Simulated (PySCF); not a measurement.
**Run report: C3H4F3NO, spin–spin coupling calculation**

- system: C3H4F3NO (CF3C(O)NHCH3), SMILES CNC(=O)C(F)(F)F
- method: B3LYP/pcJ-1 indirect spin-spin coupling, non-relativistic, gas phase (PySCF 2.14.0)

The geometry comes from this level: GFN2-xTB. Figures and captions count atoms from 1; the log counts them from 0 in places.

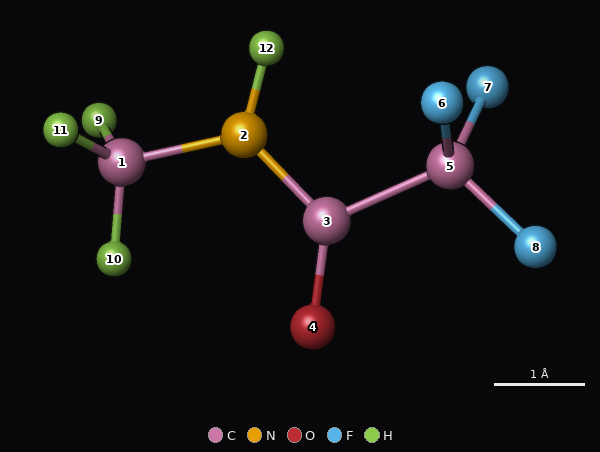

The structure (ball-and-stick view, seen at a tilt; atoms are numbered from 1 in the order of the input). Bond lengths as drawn: C–C 1.56 Å, C–F 1.32 to 1.35 Å, C–H 1.09 Å, C–N 1.34 to 1.44 Å, C–O 1.20 Å and H–N 1.01 Å.

The input:
```
{"job": {"kind": "j", "xc": "B3LYP", "basis": "pcJ-1"}, "charge": 0, "multiplicity": 1}
C     -1.915902     0.025324     0.015255
N     -0.507424     0.285122     0.203243
C      0.439133    -0.481479    -0.351783
O      0.274290    -1.446882    -1.050795
C      1.861133     0.032229     0.022455
F      2.039484     0.022302     1.357788
F      2.028390     1.312604    -0.363029
F      2.833157    -0.683814    -0.521492
H     -2.396524     0.875931    -0.468748
H     -2.008884    -0.854621    -0.618468
H     -2.397103    -0.163620     0.975289
H     -0.248552     1.076216     0.774256
```

The first line tells a small driver script what to run in PySCF; the rest is the geometry in Å.

Hardware: 1 CPU thread, shared host.

What the program printed:
```
coarse grid: 11144 points
cycle   1  E = -545.8955083050  dE =  1.412e+00  |g| = 1.279e+00  |ddm| = 2.973e+00
cycle   2  E = -544.7463495924  dE =  1.149e+00  |g| = 2.818e+00  |ddm| = 2.812e+00
cycle   3  E = -546.1507326375  dE = -1.404e+00  |g| = 3.951e-01  |ddm| = 2.291e+00
cycle   4  E = -546.1727694312  dE = -2.204e-02  |g| = 1.967e-01  |ddm| = 3.643e-01
cycle   5  E = -546.1792254954  dE = -6.456e-03  |g| = 3.320e-02  |ddm| = 1.252e-01
cycle   6  E = -546.1794233148  dE = -1.978e-04  |g| = 1.263e-02  |ddm| = 2.617e-02
cycle   7  E = -546.1794534670  dE = -3.015e-05  |g| = 3.006e-03  |ddm| = 7.489e-03
cycle   8  E = -546.1794549808  dE = -1.514e-06  |g| = 8.037e-04  |ddm| = 2.484e-03
final grid: 112128 points
cycle   9  E = -546.2569413434  dE = -2.052e-04  |g| = 8.446e-03  |ddm| = 1.896e-02
cycle  10  E = -546.2569187947  dE =  2.255e-05  |g| = 1.387e-02  |ddm| = 1.220e-02
cycle  11  E = -546.2569516490  dE = -3.285e-05  |g| = 2.865e-03  |ddm| = 9.201e-03
cycle  12  E = -546.2569530617  dE = -1.413e-06  |g| = 7.856e-04  |ddm| = 2.441e-03
cycle  13  E = -546.2569531494  dE = -8.775e-08  |g| = 1.936e-04  |ddm| = 4.713e-04
cycle  14  E = -546.2569531565  dE = -7.073e-09  |g| = 2.248e-05  |ddm| = 1.112e-04
cycle  15  E = -546.2569531566  dE = -8.492e-11  |g| = 8.879e-06  |ddm| = 2.103e-05
```

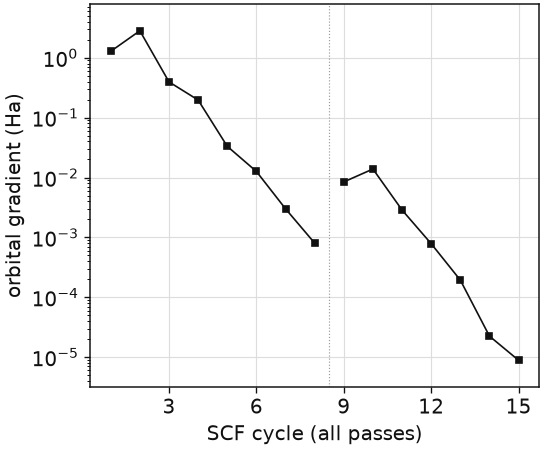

Convergence of the self-consistent field: orbital gradient against the SCF cycle. The dotted line marks the change from a coarse to the final integration grid. The first 8 cycles use a coarse grid, the final grid takes over at cycle 9, and the field converges after 15 cycles in all.

```
converged SCF energy = -546.2569531566

Indirect spin-spin couplings (Hz)
  i      j    bonds     total        FC       PSO       DSO        SD
  0 C    1 N    1    -12.585   -11.799    -0.015    -0.097    -0.675
  0 C    2 C    2      0.149     0.433    -0.281    -0.004         -
  0 C    3 O    3     -0.644    -1.094     0.445     0.006         -
  0 C    4 C    3      2.567     2.555     0.052    -0.039         -
  0 C    5 F    4     -0.873    -0.741     0.068    -0.196    -0.004
  0 C    6 F    4     -0.897    -0.762     0.062    -0.196    -0.002
  0 C    7 F    4      1.624     1.151     0.404    -0.299     0.368
  0 C    8 H    1    144.094   142.754     0.642     0.698         -
  0 C    9 H    1    145.910   144.766     0.388     0.757         -
  0 C   10 H    1    144.050   142.709     0.643     0.697         -
  0 C   11 H    2      3.207     3.136     0.546    -0.475         -
  1 N    2 C    1    -22.336   -25.908     3.831    -0.155    -0.104
  1 N    3 O    2     -0.628     1.285    -3.268    -0.016     1.371
  1 N    4 C    2    -13.238   -13.168    -0.049    -0.052     0.030
  1 N    5 F    3      2.838     2.280     0.215    -0.054     0.397
  1 N    6 F    3      3.057     2.475     0.256    -0.058     0.385
  1 N    7 F    3     -2.524    -1.071    -1.204     0.138    -0.387
  1 N    8 H    2      0.324     0.418    -0.138     0.039     0.005
  1 N    9 H    2      1.623     1.862    -0.231     0.012    -0.020
  1 N   10 H    2      0.323     0.417    -0.138     0.039     0.004
  1 N   11 H    1    -96.725   -93.767    -2.148    -0.503    -0.308
  2 C    3 O    1     28.341    15.899    12.574    -0.132         -
  2 C    4 C    1     92.452    92.820    -0.881     0.513         -
  2 C    5 F    2     38.031    37.759    -1.049     0.281     1.039
  2 C    6 F    2     37.938    37.568    -0.994     0.279     1.085
  2 C    7 F    2     37.477    35.355    -0.025     0.212     1.935
  2 C    8 H    3      2.988     3.062     0.198    -0.272         -
  2 C    9 H    3      4.881     5.298    -0.651     0.234         -
  2 C   10 H    3      3.036     3.109     0.200    -0.274         -
  2 C   11 H    2      6.344     7.500    -0.899    -0.257         -
  3 O    4 C    2     -5.830    -5.061    -0.744    -0.025         -
  3 O    5 F    3      0.047    -0.330    -0.997     0.169     1.205
  3 O    6 F    3     -0.332    -0.294    -1.208     0.174     0.995
  3 O    7 F    3     -1.810    -0.189    -0.628    -0.035    -0.958
  3 O    8 H    4     -0.438    -0.653     0.066     0.149         -
  3 O    9 H    4      0.336     0.060     0.499    -0.222         -
  3 O   10 H    4     -0.436    -0.651     0.065     0.150         -
  3 O   11 H    3      0.990    -0.746     1.306     0.429         -
  4 C    5 F    1   -364.023  -341.456   -33.938     1.454     9.917
  4 C    6 F    1   -363.880  -341.441   -33.833     1.455     9.938
  4 C    7 F    1   -366.462  -330.191   -44.603     1.443     6.890
  4 C    8 H    4     -0.339    -0.344     0.158    -0.153         -
  4 C    9 H    4     -0.483    -0.516     0.171    -0.137         -
  4 C   10 H    4     -0.332    -0.336     0.158    -0.153         -
  4 C   11 H    3      0.539     0.444    -0.443     0.539         -
  5 F    6 F    2     83.385    44.295   -20.058    -0.210    59.359
  5 F    7 F    2     56.897    39.808   -32.588    -0.330    50.008
  5 F    8 H    5      1.306     1.249     1.007    -0.923    -0.027
  5 F    9 H    5      0.675     0.553     1.005    -0.894     0.012
  5 F   10 H    5      2.709     2.741     0.285    -0.318     0.000
  5 F   11 H    4     -0.327    -0.464    -1.041     1.427    -0.248
  6 F    7 F    2     56.051    39.820   -33.252    -0.327    49.810
  6 F    8 H    5      2.633     2.672     0.280    -0.318    -0.001
  6 F    9 H    5      0.745     0.624     1.015    -0.905     0.011
  6 F   10 H    5      1.258     1.202     0.995    -0.910    -0.029
  6 F   11 H    4     -0.274    -0.375    -1.162     1.511    -0.248
  7 F    8 H    5      0.342     0.369     1.007    -1.069     0.035
  7 F    9 H    5      0.292     0.187     0.944    -0.884     0.044
  7 F   10 H    5      0.294     0.320     1.014    -1.078     0.038
  7 F   11 H    4     -0.348    -0.040     1.223    -1.549     0.018
  8 H    9 H    2    -14.500   -14.525     2.558    -2.533         -
  8 H   10 H    2    -11.946   -12.004     2.770    -2.712         -
  8 H   11 H    3      1.851     1.965     0.704    -0.817         -
  9 H   10 H    2    -14.500   -14.525     2.559    -2.534         -
  9 H   11 H    3     13.401    13.394     3.515    -3.508         -
 10 H   11 H    3      1.867     1.981     0.699    -0.813         -
```

Results in brief:

```json
{"quantity": "outcome", "value": "converged"}
{"quantity": "total energy", "value": "−546.256953 hartree"}
{"quantity": "HOMO", "value": "−7.92 eV"}
{"quantity": "LUMO", "value": "−0.50 eV"}
{"quantity": "dipole moment", "value": "4.13 D"}
{"quantity": "wall time", "value": "40 s"}
{"quantity": "peak memory", "value": "0.99 GiB"}
```
